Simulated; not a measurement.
Input

```
crystal:
  periodic: [false, false, false]
  atoms:
    - {symbol: N, position_ang: [-0.847006, 1.116215, 0.092999]}
    - {symbol: C, position_ang: [-0.007031, 0.200719, -0.112460]}
    - {symbol: N, position_ang: [1.334350, 0.444109, -0.186581]}
    - {symbol: Te, position_ang: [-0.431725, -1.878801, -0.535133]}
    - {symbol: H, position_ang: [-1.808725, 0.818295, -0.005535]}
    - {symbol: H, position_ang: [1.602117, 1.389267, 0.049808]}
    - {symbol: H, position_ang: [1.959569, -0.279554, 0.123196]}
    - {symbol: H, position_ang: [-1.709449, -1.867350, 0.518005]}
basis:
  gaussian: {orbitals: def2-TZVPP}
hamiltonian: {xc: pbe0, dispersion: d4}
output: {orbitals: {seedname: orbitals}}
```

Launched as:

```sh
dft run in.yaml --threads 2 --pin off --events-out ev --progress --plain --max-ram 4352MiB
```

Geometry: PBE0-D4/def2-TZVP; core potentials replace the inner electrons of Te.

All numbers below come from RKS PBE0-D4/def2-TZVPP.

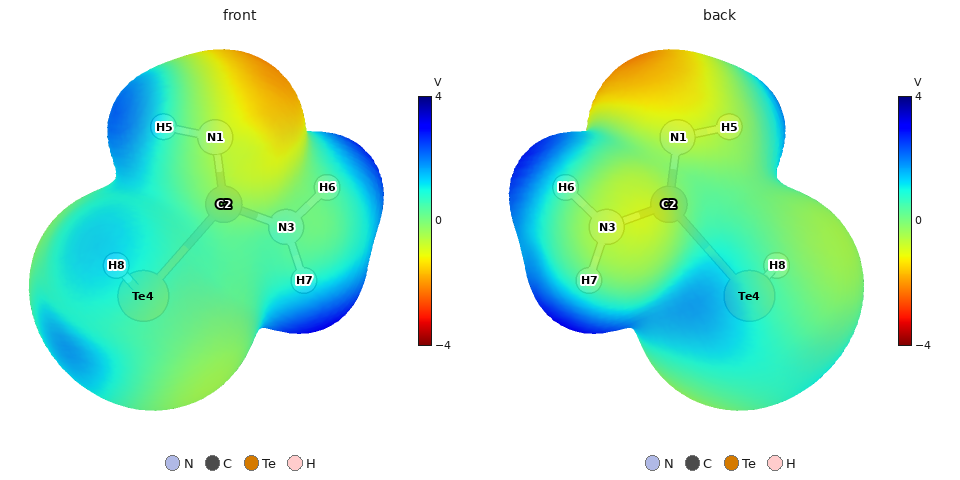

CH₄N₂Te (SMILES N=C(N)[TeH]). The molecular electrostatic potential painted on the density surface at 0.004 e/bohr³, seen from the front and from behind; red is negative and blue positive.

**Which sites attract a positive test charge, and which a negative one?**

A positive charge is drawn to the negative regions and a negative charge to the positive ones. The most negative region (about −2.0 V, or −46 kcal/mol for a unit charge) lies over N1, the most positive (about +3.0 V, or +69 kcal/mol for a unit charge) over H7. N1 is a likely acceptor of a hydrogen bond.

The PBE0-D4/def2-TZVPP single point behind this (8 atoms in its input) took 2.7 s (wall time) on 2 threads of Arm Neoverse V2. The host was shared, so the time is rough. The program was a development build.
